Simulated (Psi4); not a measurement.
**PH₃: energy and gradient calculation**

- system: PH₃, SMILES P
- method: B3LYP/def2-TZVP, RKS (Psi4 1.11)

The geometry comes from this level: PBE0-D4/def2-TZVP.

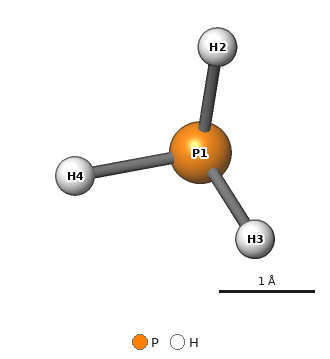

The input geometry (ball-and-stick view, seen at a tilt; atoms are numbered from 1 in the order of the input).

## Input (job.py)
```python
import psi4

psi4.set_memory('1600 MB')
psi4.set_num_threads(1)
psi4.core.set_output_file('h3p.out', False)

molecule = psi4.geometry("""
0 1
P      0.346000    -0.326500    -0.332800
H      0.630900    -0.034000     1.027000
H     -1.005500    -0.663000    -0.057200
H      0.028700     1.023500    -0.636900
symmetry c1
""")

psi4.set_options(dict(basis='def2-TZVP', reference='rks', scf_type='df', guess='modhuckel'))

result, w = psi4.gradient("b3lyp", molecule=molecule, return_wfn=True)
print('gradient / Eh bohr^-1')
print(result.np.round(6))
print(f'energy = {w.energy():.10f} Eh')
```

Launch command:
```bash
python job.py
```

## The program's output
```
gradient() will perform analytic gradient computation.

   => Loading Basis Set <=

    Name: DEF2-TZVP
    Role: ORBITAL
    Keyword: BASIS

         ---------------------------------------------------------
                                   SCF
                              RKS Reference
                        1 Threads,   1525 MiB Core
         ---------------------------------------------------------

  ==> Geometry <==

    Molecular point group: c1
    Full point group: C1

    Geometry (in Angstrom), charge = 0, multiplicity = 1:

       Center              X                  Y                   Z               Mass
    ------------   -----------------  -----------------  -----------------  -----------------
         P            0.041024776755    -0.038715484097    -0.039465485435    30.973761998420
         H            0.325924776755     0.253784515903     1.320334514565     1.007825032230
         H           -1.310475223245    -0.375215484097     0.236134514565     1.007825032230
         H           -0.276275223245     1.311284515903    -0.343565485435     1.007825032230

  Running in c1 symmetry.

  Rotational constants: A =      4.44589  B =      4.44523  C =      3.93621 [cm^-1]
  Rotational constants: A = 133284.46638  B = 133264.53538  C = 118004.66813 [MHz]
  Nuclear repulsion =   17.542621841641523

  Charge       = 0
  Multiplicity = 1
  Electrons    = 18
  Nalpha       = 9
  Nbeta        = 9

  ==> Algorithm <==

  SCF Algorithm Type is DF.
  DIIS enabled.
  MOM disabled.
  Fractional occupation disabled.
  Guess Type is MODHUCKEL.
  Energy threshold   = 1.00e-08
  Density threshold  = 1.00e-08
  Integral threshold = 1.00e-12

  ==> Primary Basis <==

  Basis Set: DEF2-TZVP
    Blend: DEF2-TZVP
    Number of shells: 25
    Number of basis functions: 55
    Number of Cartesian functions: 60
    Spherical Harmonics?: true
    Max angular momentum: 3

  ==> DFT Potential <==

   => LibXC <=

    Version 7.1.2

   => Composite Functional: B3LYP <=

    B3LYP Hyb-GGA Exchange-Correlation Functional

    Deriv               =              1
    GGA                 =           TRUE
    Meta                =          FALSE

    Exchange Hybrid     =           TRUE
    MP2 Hybrid          =          FALSE

   => Exchange Functionals <=

    0.0800   Slater exchange
    0.7200         Becke 88

   => Exact (HF) Exchange <=

    0.2000               HF

   => Correlation Functionals <=

    0.1900   Vosko, Wilk & Nusair (VWN5_RPA)
    0.8100   Lee, Yang & Parr

   => LibXC Density Thresholds  <==

    XC_HYB_GGA_XC_B3LYP:  1.00E-15

   => Molecular Quadrature <=

    Radial Scheme          =       TREUTLER
    Pruning Scheme         =           NONE
    Nuclear Scheme         =       TREUTLER

    Blocking Scheme        =         OCTREE
    BS radius alpha        =              1
    Pruning alpha          =              1
    Radial Points          =             75
    Spherical Points       =            302
    Total Points           =          87512
    Total Blocks           =            698
    Max Points             =            256
    Max Functions          =             55
    Weights Tolerance      =       1.00E-15

   => Loading Basis Set <=

    Name: (DEF2-TZVP AUX)
    Role: JKFIT
    Keyword: DF_BASIS_SCF

  ==> Integral Setup <==

  DFHelper Memory: AOs need 0.005 GiB; user supplied 0.989 GiB.
  SCF_SUBTYPE=INCORE selected. In-core MEM_DF algorithm will be used.
  Using in-core AOs.

  ==> MemDFJK: Density-Fitted J/K Matrices <==

    J tasked:                   Yes
    K tasked:                   Yes
    wK tasked:                   No
    Memory [MiB]:              1012
    Algorithm:                 Core
    Schwarz Cutoff:           1E-12
    Mask sparsity (%):       0.0000
    Fitting Condition:        1E-10

   => Auxiliary Basis Set <=

  Basis Set: (DEF2-TZVP AUX)
    Blend: DEF2-UNIVERSAL-JKFIT
    Number of shells: 56
    Number of basis functions: 182
    Number of Cartesian functions: 215
    Spherical Harmonics?: true
    Max angular momentum: 4

  Cached 100.0% of DFT collocation blocks in 0.129 [GiB].

  Minimum eigenvalue in the overlap matrix is 1.3379200093E-02.
  Reciprocal condition number of the overlap matrix is 2.7203632555E-03.
    Using symmetric orthogonalization.

  ==> Pre-Iterations <==

   -------------------------------------------------------
    Irrep   Nso     Nmo     Nalpha   Nbeta   Ndocc  Nsocc
   -------------------------------------------------------
     A         55      55       9       9       9       0
   -------------------------------------------------------
    Total      55      55       9       9       9       0
   -------------------------------------------------------

  ==> Iterations <==

                           Total Energy        Delta E     RMS |[F,P]|

   @DF-RKS iter   1:  -342.75207629361961   -3.42752e+02   1.88171e-02 ADIIS/DIIS
   @DF-RKS iter   2:  -343.08162384819281   -3.29548e-01   7.58468e-03 ADIIS/DIIS
   @DF-RKS iter   3:  -343.16924660275322   -8.76228e-02   2.14518e-03 ADIIS/DIIS
   @DF-RKS iter   4:  -343.17647101426763   -7.22441e-03   6.01681e-05 DIIS
   @DF-RKS iter   5:  -343.17647800052464   -6.98626e-06   1.86027e-05 DIIS
   @DF-RKS iter   6:  -343.17647841850987   -4.17985e-07   8.04182e-06 DIIS
   @DF-RKS iter   7:  -343.17647853199196   -1.13482e-07   5.03034e-07 DIIS
   @DF-RKS iter   8:  -343.17647853250219   -5.10227e-10   1.09824e-07 DIIS
   @DF-RKS iter   9:  -343.17647853252731   -2.51248e-11   4.10916e-09 DIIS
  Energy and wave function converged.

  ==> Post-Iterations <==

   Electrons on quadrature grid:
      Ntotal   =   18.0000088799 ; deviation = 8.880e-06

    Orbital Energies [Eh]
    ---------------------

    Doubly Occupied:

       1A    -77.057963     2A     -6.545474     3A     -4.706364
       4A     -4.706364     5A     -4.702346     6A     -0.647300
       7A     -0.387446     8A     -0.387411     9A     -0.281261

    Virtual:

      10A      0.019013    11A      0.019038    12A      0.031952
      13A      0.177135    14A      0.177147    15A      0.223791
      16A      0.251114    17A      0.251122    18A      0.255207
      19A      0.341615    20A      0.341629    21A      0.401060
      22A      0.553969    23A      0.587541    24A      0.587593
      25A      1.137685    26A      1.152258    27A      1.152273
      28A      1.197059    29A      1.197086    30A      1.201392
      31A      1.201395    32A      1.208388    33A      1.328136
      34A      1.372293    35A      1.399086    36A      1.399110
      37A      1.539674    38A      1.628761    39A      1.628773
      40A      1.811016    41A      1.811091    42A      1.887035
      43A      1.989896    44A      2.157122    45A      2.157303
      46A      2.361042    47A      2.551602    48A      2.551694
      49A      2.682800    50A      2.736919    51A      2.736987
      52A      7.256932    53A      7.274322    54A      7.274357
      55A     14.102835

    Final Occupation by Irrep:
              A
    DOCC [     9 ]
    NA   [     9 ]
    NB   [     9 ]

  @DF-RKS Final Energy:  -343.17647853252731

   => Energetics <=

    Nuclear Repulsion Energy =             17.5426218416415232
    One-Electron Energy =                -508.6195364556591585
    Two-Electron Energy =                 167.5243417358941542
    DFT Exchange-Correlation Energy =     -19.6239056544038384
    Empirical Dispersion Energy =           0.0000000000000000
    VV10 Nonlocal Energy =                  0.0000000000000000
    Total Energy =                       -343.1764785325273124

Computation Completed

Properties will be evaluated at   0.000000,   0.000000,   0.000000 [a0]

Properties computed using the SCF density matrix

 Multipole Moments:

 ------------------------------------------------------------------------------------
     Multipole            Electronic (a.u.)      Nuclear  (a.u.)        Total (a.u.)
 ------------------------------------------------------------------------------------

 L = 1.  Multiply by 2.5417464519 to convert [e a0] to [Debye]
 Dipole X            :          1.0761015           -1.2197313           -0.1436298
 Dipole Y            :         -1.0154985            1.1510724            0.1355740
 Dipole Z            :         -1.0352698            1.1733711            0.1381013
 Magnitude           :                                                    0.2410016

 ------------------------------------------------------------------------------------

	total time  =          4 seconds =       0.07 minutes

         ------------------------------------------------------------
                                   SCF GRAD
         ------------------------------------------------------------

  ==> Geometry <==

    Molecular point group: c1
    Full point group: C1

    Geometry (in Angstrom), charge = 0, multiplicity = 1:

       Center              X                  Y                   Z               Mass
    ------------   -----------------  -----------------  -----------------  -----------------
         P            0.041024776755    -0.038715484097    -0.039465485435    30.973761998420
         H            0.325924776755     0.253784515903     1.320334514565     1.007825032230
         H           -1.310475223245    -0.375215484097     0.236134514565     1.007825032230
         H           -0.276275223245     1.311284515903    -0.343565485435     1.007825032230

  Nuclear repulsion =   17.542621841641523

  ==> Basis Set <==

  Basis Set: DEF2-TZVP
    Blend: DEF2-TZVP
    Number of shells: 25
    Number of basis functions: 55
    Number of Cartesian functions: 60
    Spherical Harmonics?: true
    Max angular momentum: 3

  ==> DFJKGrad: Density-Fitted SCF Gradients <==

    Gradient:                    1
    J tasked:                  Yes
    K tasked:                  Yes
    wK tasked:                  No
    Integrals threads:           1
    Memory [MiB]:             1144
    Schwarz Cutoff:          1E-12
    Fitting Condition:       1E-10

   => Auxiliary Basis Set <=

  Basis Set: (DEF2-TZVP AUX)
    Blend: DEF2-UNIVERSAL-JKFIT
    Number of shells: 56
    Number of basis functions: 182
    Number of Cartesian functions: 215
    Spherical Harmonics?: true
    Max angular momentum: 4

  ==> DFT Potential <==

   => LibXC <=

    Version 7.1.2

   => Composite Functional: B3LYP <=

    B3LYP Hyb-GGA Exchange-Correlation Functional

    Deriv               =              1
    GGA                 =           TRUE
    Meta                =          FALSE

    Exchange Hybrid     =           TRUE
    MP2 Hybrid          =          FALSE

   => Exchange Functionals <=

    0.0800   Slater exchange
    0.7200         Becke 88

   => Exact (HF) Exchange <=

    0.2000               HF

   => Correlation Functionals <=

    0.1900   Vosko, Wilk & Nusair (VWN5_RPA)
    0.8100   Lee, Yang & Parr

   => LibXC Density Thresholds  <==

    XC_HYB_GGA_XC_B3LYP:  1.00E-15

   => Molecular Quadrature <=

    Radial Scheme          =       TREUTLER
    Pruning Scheme         =           NONE
    Nuclear Scheme         =       TREUTLER

    Blocking Scheme        =         OCTREE
    BS radius alpha        =              1
    Pruning alpha          =              1
    Radial Points          =             75
    Spherical Points       =            302
    Total Points           =          87512
    Total Blocks           =            698
    Max Points             =            256
    Max Functions          =             55
    Weights Tolerance      =       1.00E-15

  -Total Gradient:
     Atom            X                  Y                   Z
    ------   -----------------  -----------------  -----------------
       1        0.000784620159    -0.000730000425    -0.000779810894
       2       -0.000254360884     0.000245635800     0.000284507364
       3       -0.000282091454     0.000223764103     0.000256170571
       4       -0.000248040961     0.000261006877     0.000235450474

	total time  =          1 seconds =       0.02 minutes
```

## Standard output
```
gradient / Eh bohr^-1
[[ 0.000785 -0.00073  -0.00078 ]
 [-0.000254  0.000246  0.000285]
 [-0.000282  0.000224  0.000256]
 [-0.000248  0.000261  0.000235]]
energy = -343.1764785325 Eh
```

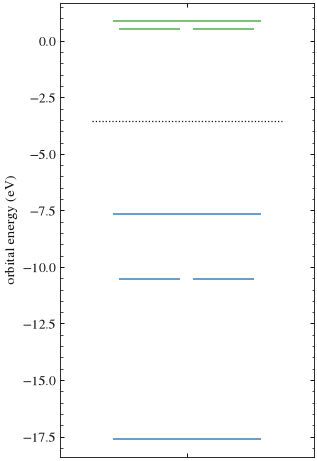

Orbital energies near the frontier; the dotted line parts filled from empty levels, and levels within 0.02 eV of each other stand side by side. Highest filled −7.65 eV, lowest empty 0.52 eV, 8.17 eV apart.

## Key numbers

```csv
quantity,value
outcome,converged
total energy,−343.176479 hartree
basis functions,55
largest force,0.068 eV/Å
HOMO,−7.65 eV
LUMO,0.52 eV
dipole moment,0.61 D
hardware,"1 thread of AMD EPYC 7571, 64 GiB of memory available, shared host"
wall time,6.9 s
peak memory,0.35 GiB
```
